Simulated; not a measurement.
# Transmission over the surface Brillouin zone: Pt(111) / one layer of Ru(0001) / Pt(111)

Electrons pass Pt(111) / one layer of Ru(0001) / Pt(111) along the stacking direction (PBE). Each point is one wave vector in the plane, which is kept on the way through; one spin is counted, at 0.01 eV from the Fermi level. The mesh has 30 × 30 points. All parts share one lattice in the plane, so those that would have another are stretched or squeezed there. The atoms stand where they were built, without relaxation. Spin–orbit coupling is left out.

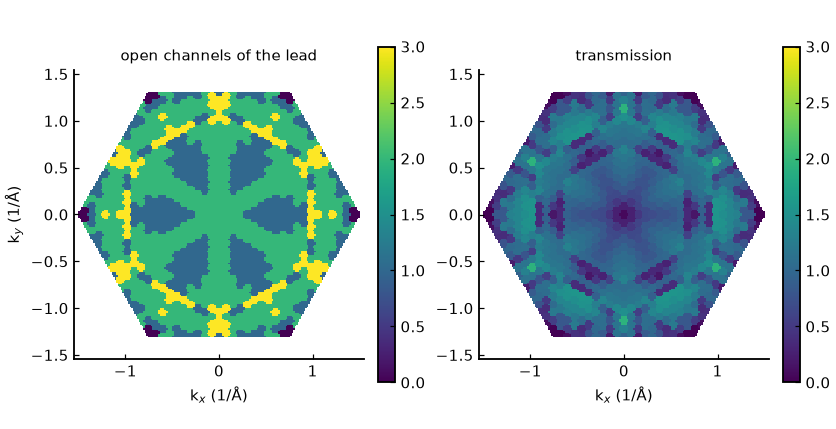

Averaged over the zone the lead offers 1.79 channels a cell and 0.95 passes, 53 %.

Values given without a source come from calculations.

The run (SCF and transmission, PBE, RuPt8, 9 atoms, k-mesh 15×15×2, cutoff 420 eV) took 2.3 min on 4 threads of Arm Neoverse V1, shared host.
